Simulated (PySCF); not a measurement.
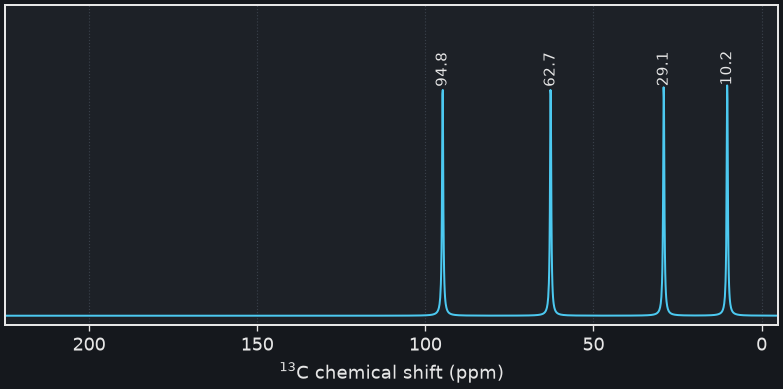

GIAO shifts, PBE0/pcSseg-1 with PySCF, at a GFN2-xTB geometry (no frequency check), against TMS for ¹³C computed at the same level. Gas phase, fully decoupled, line heights follow the number of nuclei, widths are arbitrary (no quadrupolar broadening); values of one conformer, averaged over methyl-type rotors and exact or near symmetry; other conformers aren't averaged in.

Which structure fits the spectrum?
A. C₃H₇GeNOSi, SMILES O=CN[SiH2]C#[C][GeH3], singlet
B. C₆H₉NO, SMILES N#CC[C@@H]1CCCO1
C. C₄H₁₀FNSi, SMILES FC[C@H]1CC[SiH2]N1
D. C₆H₄O₂, SMILES C#CC1=C(C(=O)O)C1

Answer. C. Its ¹³C signals: 94.8 (1 C), 62.7 (1 C), 29.1 (1 C), 10.2 (1 C) ppm.

Note: the tight-binding geometry is rougher than a DFT one and adds to the error.

Time and hardware: 4 timed runs behind this (PBE0/pcSseg-1 NMR shielding; inputs of 12 to 17 atoms) took 22 to 29 s of wall time each, on one thread of Arm Neoverse V1 or Arm Neoverse V2. The hosts were shared, so the times are rough.
